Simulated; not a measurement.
**C₂H₈BNSi (SMILES CN1BC1[SiH3]): density, localisation and related maps**

Input file:

```
crystal:
  periodic: [false, false, false]
  atoms:
    - {symbol: C, position_ang: [-1.460108, 0.209875, 1.250991]}
    - {symbol: N, position_ang: [-0.477462, 0.751223, 0.379267]}
    - {symbol: B, position_ang: [0.440814, 1.598886, -0.092116]}
    - {symbol: C, position_ang: [0.130650, 0.273695, -0.885584]}
    - {symbol: Si, position_ang: [1.270652, -1.200634, -0.858786]}
    - {symbol: H, position_ang: [-1.150693, -0.771178, 1.626616]}
    - {symbol: H, position_ang: [-1.606784, 0.880264, 2.099573]}
    - {symbol: H, position_ang: [-2.415562, 0.084816, 0.730901]}
    - {symbol: H, position_ang: [1.002175, 2.626207, 0.078301]}
    - {symbol: H, position_ang: [-0.523547, 0.348114, -1.761325]}
    - {symbol: H, position_ang: [0.549237, -2.501041, -0.729657]}
    - {symbol: H, position_ang: [2.058196, -1.250581, -2.121012]}
    - {symbol: H, position_ang: [2.202830, -1.084447, 0.297631]}
basis:
  gaussian: {orbitals: def2-TZVPP}
hamiltonian: {xc: pbe0, dispersion: d4}
output: {orbitals: {seedname: orbitals}}
```

Command:

```sh
dft run in.yaml --threads 4 --pin off --events-out ev --progress --plain --max-ram 10444MiB
```

Geometry: PBE0-D4/def2-TZVP.

Computed with an electronic-structure code, RKS PBE0-D4/def2-TZVPP.

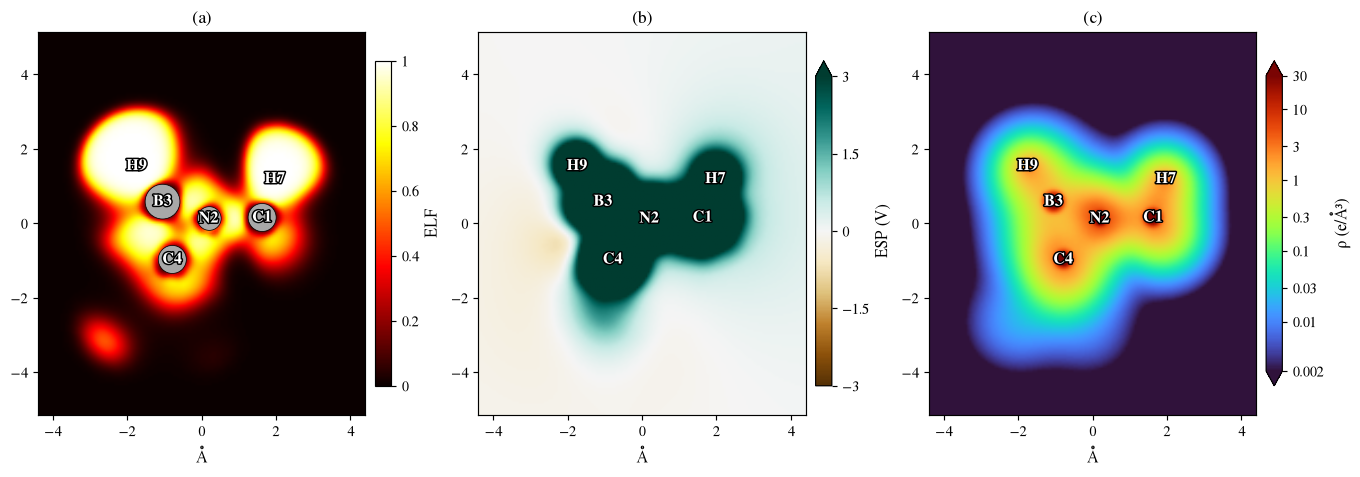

Figure 1. (a) electron localisation function; (b) molecular electrostatic potential; (c) total electron density on the plane of atoms N2, C4 and B3. Grey discs cover the atomic cores in the ELF map.

Interpret the plot.

Answer. Atoms in the plane: C, N, B and H.
B–N (1.34 Å): ρ is about 2.1 e/Å³ halfway; the ELF peaks at about 0.85 between the atoms, as expected for a short, strongly polar bond.
C–N (1.42 Å): ρ is about 2 e/Å³ halfway; the ELF peaks at about 0.90 between the atoms; a shared electron pair.
C–B (1.58 Å): ρ at the midpoint is about 1.3 e/Å³; the ELF peaks at about 0.80 between the atoms; a shared electron pair.
C–H (1.09 Å): ρ is about 2 e/Å³ halfway; the ELF climbs to about 1 towards the hydrogen, as it does in any bond to H; an ordinary covalent bond to hydrogen.
C–N (1.48 Å): ρ is about 1.7 e/Å³ halfway; the ELF peaks at about 0.85 between the atoms, as expected for a covalent bond.
In this plane, outside the dense part of the molecule, the potential is most negative (−0.7 V) near C4.

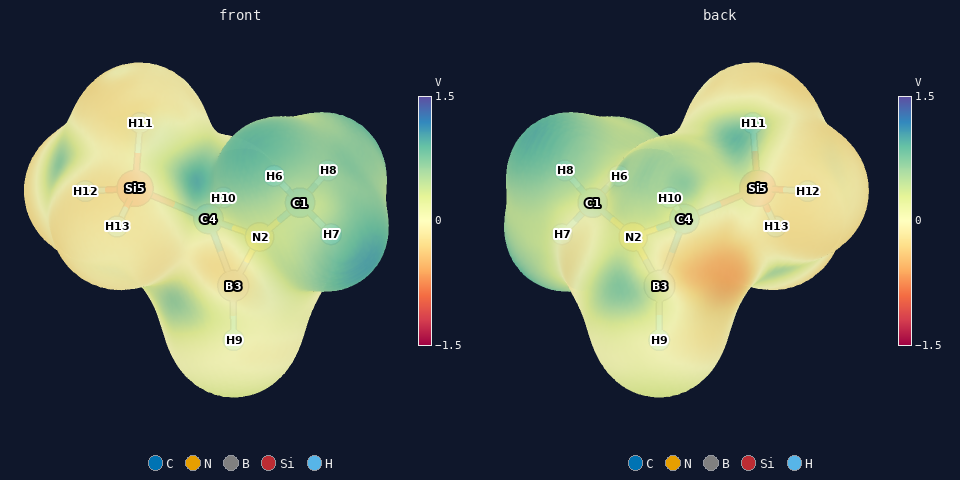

Figure 2. The molecular electrostatic potential painted on the density surface at 0.002 e/bohr³, seen from the front and from behind; the colour scale runs from red (negative) to blue (positive).

Describe the electrostatic potential map.

Answer. The most negative region (about −0.6 V) lies over C4, the most positive (about +1.0 V) over Si5 and H7.

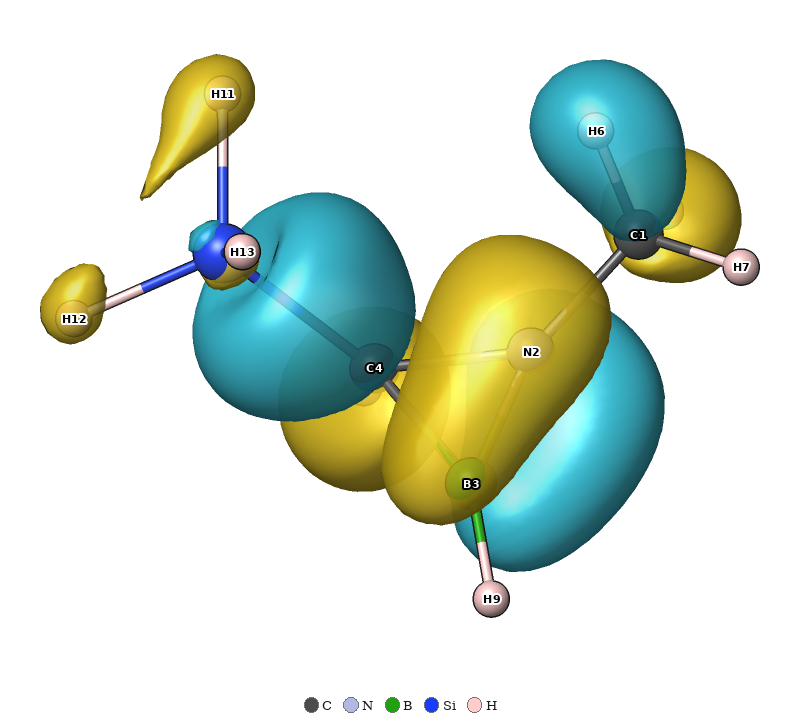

Figure 3. The HOMO at ±0.1 Å⁻³ᐟ² (yellow and cyan are the two phases), seen across its widest extent.

Where does this orbital lie, and at what energy?

Answer. Its weight (Hirshfeld) is mainly on N2 (about 35 %), C4 (about 15 %), B3 (about 10 %), Si5 (about 10 %), H10 (about 5 %) and C1 (about 5 %). Its energy is −7.02 eV.

The PBE0-D4/def2-TZVPP single point behind this (13 atoms in its input) took 2.5 s on 4 threads of Arm Neoverse V2. The host was shared with other jobs. The program was a development build.
